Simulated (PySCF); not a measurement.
```xyz
15
charge -1, multiplicity 1
C    -3.0975    0.0469   -0.6519
C    -1.6794    0.3227   -0.4425
S    -0.9381    1.8202   -0.9082
C     0.7413    1.2665   -0.4733
S     2.0869    2.3002   -0.6653
C     0.6501   -0.0127    0.0693
C     1.7128   -0.9756    0.4086
C    -0.6657   -0.4190    0.0529
F    -0.9528   -1.5688    0.8017
H    -3.5798    0.9357   -1.1380
H    -3.8452   -0.2092    0.2116
H    -3.3090   -0.7293   -1.3704
H     1.2920   -1.9616    0.5133
H     2.2379   -0.6069    1.2377
H     2.5263   -1.0895   -0.3719
```

Geometry: a frame of a GFN2-xTB molecular-dynamics simulation, not a minimum.

Work out the structure from the coordinates.

The species is C6H6FS2(-). Its SMILES string is `Cc1sc([S-])c(C)c1F`. Independent rings (smallest set): 1 of 5 members, 1 of them aromatic. Among its groups: C–F bond. Coordination: 2 C tetrahedral; 4 C trigonal planar; 1 S bent.

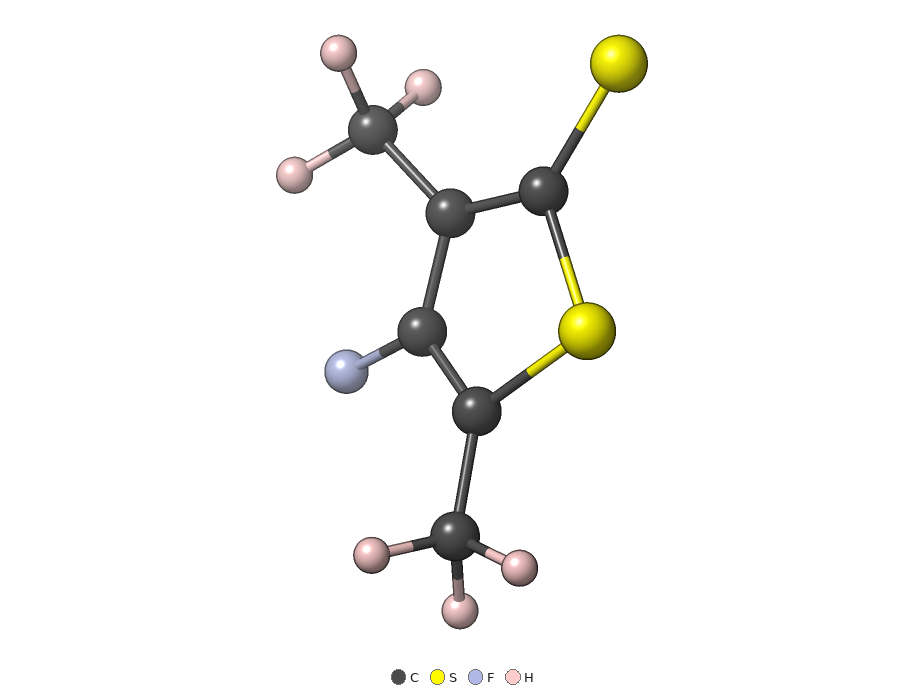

The PBE0/pcSseg-1 NMR shielding run behind this (15 atoms in its input) took 33 s of wall time on one thread of Intel Xeon Platinum 8488C, with a peak memory of 0.86 GiB. The host was shared, so the time is rough.
